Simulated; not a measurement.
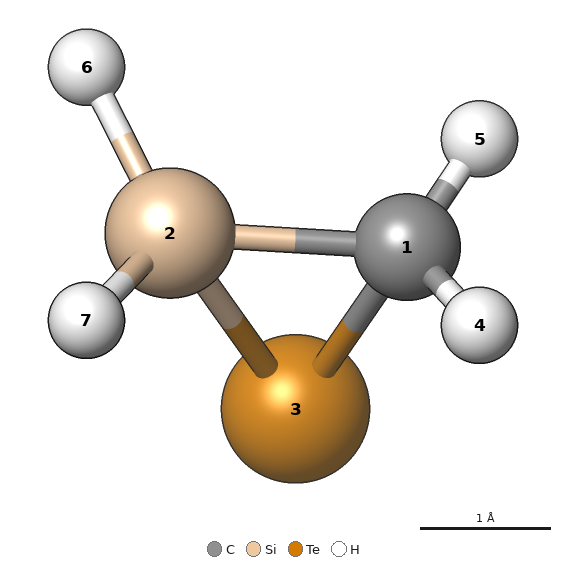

The computed structure is the end point of a PBE0-D4/def2-TZVP optimisation. No frequency run is at hand to confirm it as a minimum.

Which atoms are bonded, and how long are the bonds?

| bond | length (Å) |
| --- | --- |
| C1–Si2 | 1.840 |
| C1–Te3 | 2.226 |
| C1–H4 | 1.085 |
| C1–H5 | 1.085 |
| Si2–Te3 | 2.433 |
| Si2–H6 | 1.480 |
| Si2–H7 | 1.480 |

Run time: the PBE0-D4/def2-TZVP run behind this (7 atoms in its input) took 21 s on 2 threads of AMD EPYC 7R43. The host was shared with other jobs. The program was a development build.
